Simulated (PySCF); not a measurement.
**NMR shielding calculation, with input and output: C₃H₅BrFGa**

- system: C₃H₅BrFGa
- method: GIAO PBE0/pcSseg-1 NMR shielding, non-relativistic, gas phase (PySCF 2.14.0)

The geometry comes from this level: PBE0-D3(BJ)/def2-SVP. Figures and captions count atoms from 1; the log counts them from 0 in places.

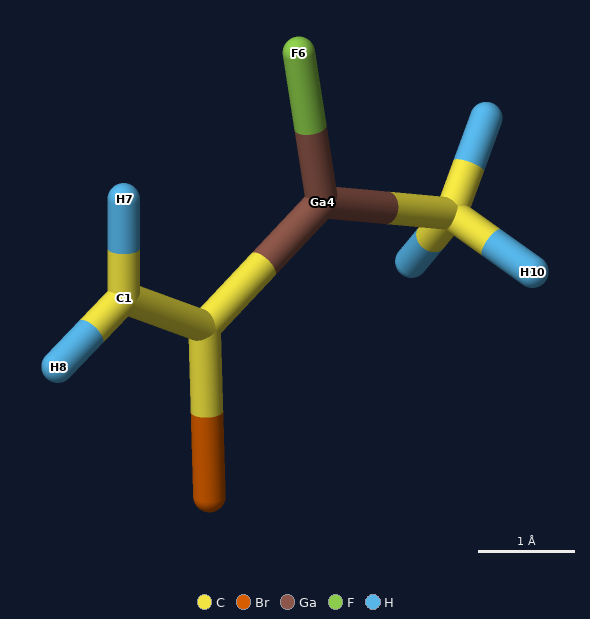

The input geometry (stick view, seen at a tilt; atoms are numbered from 1 in the order of the input). Sticks mark near contacts. Bond lengths as drawn: Br–C 1.91 Å, C–C 1.34 Å, C–Ga 1.94 to 1.95 Å, C–H 1.10 Å and F–Ga 1.77 Å.

### The input
```
{"job": {"kind": "nmr", "xc": "PBE0", "basis": "pcSseg-1", "pop": false}, "charge": 0, "multiplicity": 1}
C      2.393935     0.454570     0.438003
C      1.254606     0.317963    -0.246738
Br     1.214067     0.614814    -2.128044
Ga    -0.428823    -0.181444     0.606539
C     -2.231366    -0.425956    -0.076142
F     -0.142452    -0.424480     2.332615
H      2.379183     0.275630     1.518428
H      3.345288     0.736645    -0.025595
H     -2.877535    -0.878208     0.688315
H     -2.651678     0.549233    -0.366864
H     -2.217283    -1.064383    -0.971809
```

The first line tells a small driver script what to run in PySCF; the rest is the geometry in Å.

Launched with:
```bash
OMP_NUM_THREADS=1 python <driver script> task.json out
```

### What the program printed
```
coarse grid: 47952 points
cycle   1  E = -4714.7583886408  dE = -1.351e+00  |g| = 1.363e+00  |ddm| = 3.339e+00
cycle   2  E = -4714.4499739639  dE =  3.084e-01  |g| = 1.880e+00  |ddm| = 1.692e+00
cycle   3  E = -4714.9001036319  dE = -4.501e-01  |g| = 3.868e-01  |ddm| = 1.286e+00
cycle   4  E = -4714.9219122083  dE = -2.181e-02  |g| = 1.264e-01  |ddm| = 2.765e-01
cycle   5  E = -4714.9239838316  dE = -2.072e-03  |g| = 3.074e-02  |ddm| = 8.599e-02
cycle   6  E = -4714.9241297898  dE = -1.460e-04  |g| = 1.449e-02  |ddm| = 2.998e-02
cycle   7  E = -4714.9241811288  dE = -5.134e-05  |g| = 2.358e-03  |ddm| = 1.242e-02
cycle   8  E = -4714.9241819920  dE = -8.631e-07  |g| = 4.201e-04  |ddm| = 1.582e-03
final grid: 98456 points
cycle   9  E = -4714.9241979923  dE =  4.424e-09  |g| = 5.851e-04  |ddm| = 9.898e-04
cycle  10  E = -4714.9241979139  dE =  7.837e-08  |g| = 8.614e-04  |ddm| = 9.870e-04
cycle  11  E = -4714.9241980536  dE = -1.397e-07  |g| = 1.074e-04  |ddm| = 6.062e-04
cycle  12  E = -4714.9241980552  dE = -1.539e-09  |g| = 1.653e-05  |ddm| = 8.007e-05
cycle  13  E = -4714.9241980552  dE = -6.366e-11  |g| = 3.931e-06  |ddm| = 1.499e-05
```

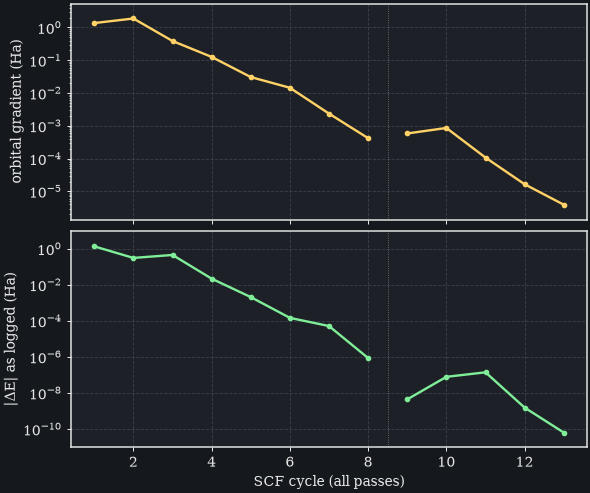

Convergence of the self-consistent field: orbital gradient and size of the energy change against the SCF cycle. The dotted line marks the change from a coarse to the final integration grid. The first 8 cycles use a coarse grid, the final grid takes over at cycle 9, and the field converges after 13 cycles in all.

```
converged SCF energy = -4714.9241980552

GIAO shielding tensors (ppm)
atom      isotropic    diamagn.    paramagn.     s11        s22        s33       span
  0 C       36.087     252.024    -215.937    -88.007     53.738    142.528    230.535
  1 C       31.260     260.222    -228.962    -76.423     46.547    123.657    200.080
  2 Br    1994.992    3123.035   -1128.042   1380.418   1767.853   2836.705   1456.287
  3 Ga    1356.740    2639.285   -1282.545   1119.599   1208.569   1742.052    622.452
  4 C      193.201     253.200     -59.999    182.753    196.365    200.486     17.733
  5 F      305.893     478.402    -172.509    144.404    348.973    424.302    279.899
  6 H       24.455      29.857      -5.402     21.065     21.864     30.435      9.370
  7 H       24.483      28.620      -4.137     20.622     22.842     29.985      9.363
  8 H       30.902      27.889       3.012     25.239     27.863     39.603     14.364
  9 H       30.965      28.974       1.991     26.018     28.022     38.856     12.837
 10 H       30.790      29.418       1.372     25.326     28.715     38.328     13.003
```

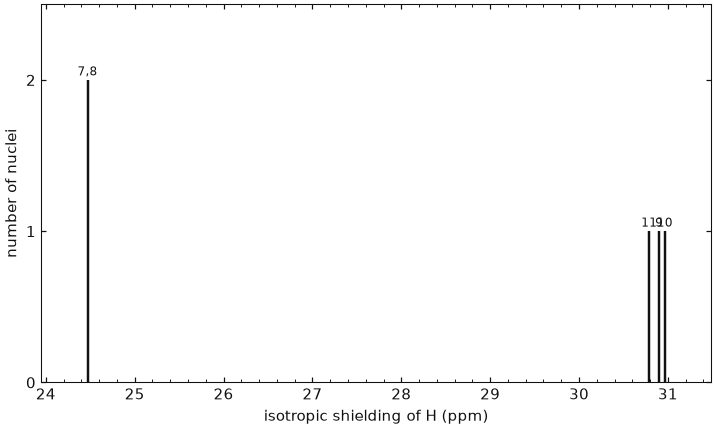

Isotropic shieldings of the hydrogen nuclei in this fixed geometry, labelled by atom number; shielding grows to the right, so chemical shift grows to the left. The least shielded is H7 (24.5 ppm), the most shielded H10 (31.0 ppm).

### Key numbers

| quantity | value |
| --- | --- |
| outcome | converged |
| total energy | −4714.924198 hartree |
| HOMO | −7.54 eV |
| LUMO | −1.59 eV |
| dipole moment | 1.08 D |
| isotropic shielding, C | 31.3 to 193.2 ppm |
| isotropic shielding, Br | 1995.0 ppm |
| isotropic shielding, Ga | 1356.7 ppm |
| isotropic shielding, F | 305.9 ppm |
| isotropic shielding, H | 24.5 to 31.0 ppm |
| hardware | 1 CPU thread, shared host |
| wall time | 24 s |
| peak memory | 0.92 GiB |

### Notes

Spin–orbit coupling is left out, which matters for the heavy atoms.

Hardware used: one thread of Arm Neoverse V1. The machine was shared with other jobs.
